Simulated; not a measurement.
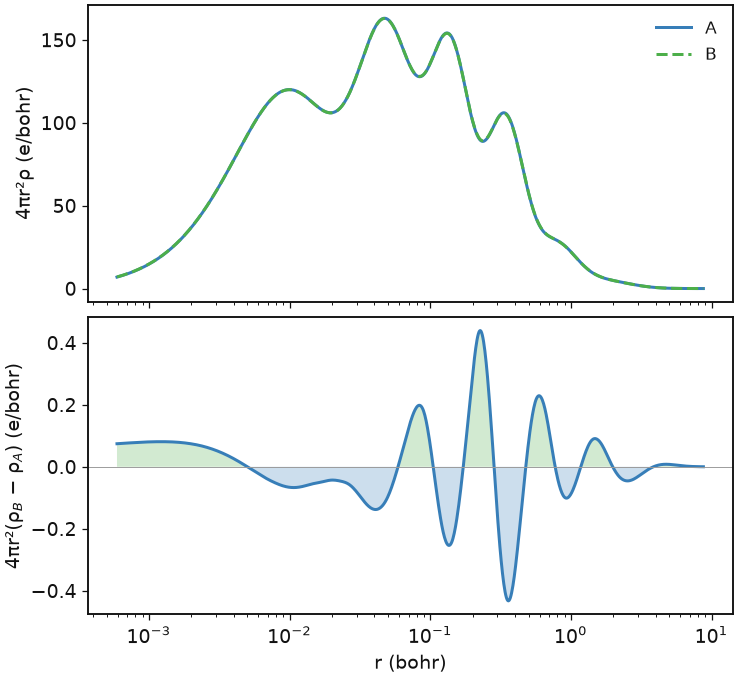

The neutral astatine atom in [Xe] 4f14 5d10 6s2 6p5 (high spin) was computed by two methods: LDA (Perdew-Wang); r2SCAN. Both runs are scalar-relativistic, spin-polarised and spherical. Computed with the in-house radial solver.

The plot shows both radial densities and the radial density of run B less that of run A; on the logarithmic r axis, areas aren't charges.

A is r2SCAN and B is LDA (Perdew-Wang).

> Where does the charge move between the methods?

B holds 0.14 electrons more than A where the difference is positive (most at r = 0.23 bohr) and as many fewer where it is negative (most at r = 0.36 bohr), out of 85 electrons.

Timing: of two timed runs behind this, the shorter needed 0.26 s of wall time and the longer 0.33 s, on one thread (processor not recorded).
